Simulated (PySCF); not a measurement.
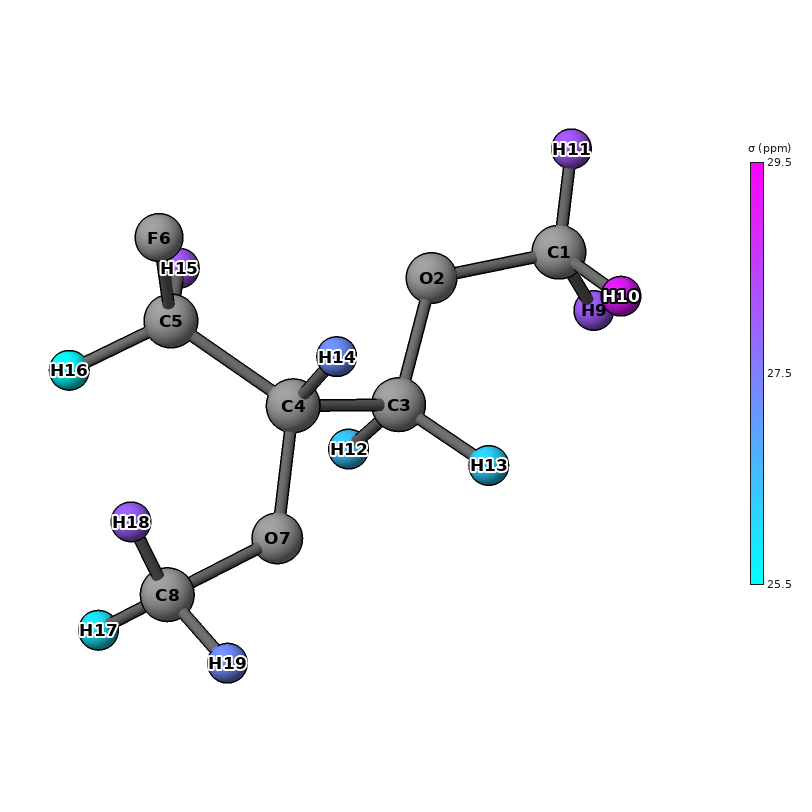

Atoms are coloured by their isotropic NMR shieldings (H only, the others grey). Geometry: a frame of a GFN2-xTB molecular-dynamics simulation, not a minimum. Properties computed with GIAO PBE0/pcSseg-1 NMR shielding, non-relativistic, gas phase (PySCF 2.14.0).

List the isotropic NMR shieldings of the H atoms.

```csv
atom,σ (ppm)
H9,28.02
H10,29.09
H11,28.10
H12,26.40
H13,26.22
H14,27.23
H15,28.10
H16,25.52
H17,25.91
H18,27.98
H19,27.26
```

Run time: the PBE0/pcSseg-1 NMR shielding run behind this (19 atoms in its input) took 83 s of wall time on one thread (processor not recorded).
